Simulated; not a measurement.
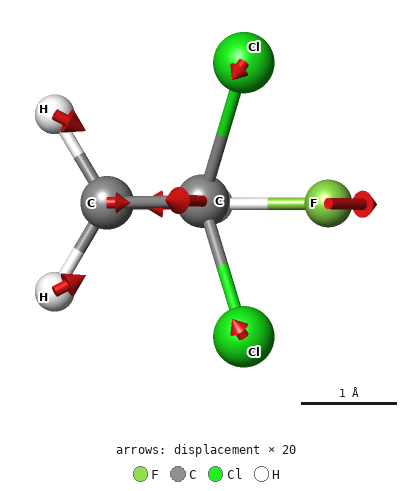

This is a saddle-point search of C2H3Cl2F. The starting structure is drawn; red arrows show the displacements, magnified 20 times. The two geometries are superimposed by the best rigid fit.

A ball-and-stick model, seen from a free direction.

The reaction that was planned forms F1–H8 and breaks F1–C2, C5–H8 (atoms numbered from 1 in input order).

The calculation used RKS PBE0-D4/def2-TZVP.

**What happened in the run?**

The largest move after the best rigid fit is that of the F atom, 0.041 Å. Largest moves by element: F 0.041 Å, H 0.039 Å, C 0.033 Å, Cl 0.012 Å. Near-neighbour distances that change, for instance: C–F 1.928 → 2.002 Å, F–H 1.255 → 1.309 Å, C–H 1.324 → 1.280 Å, C–Cl 1.709 → 1.694 Å. Bond angles that change, for instance: C–C–H 77.5° → 80.3°. The search converged after 7 steps with a largest force component of 0.0059 eV/Å and a curvature of −25.68 eV/Å² along the mode that it followed. The run took of the order of 4 core-minutes on a shared host.
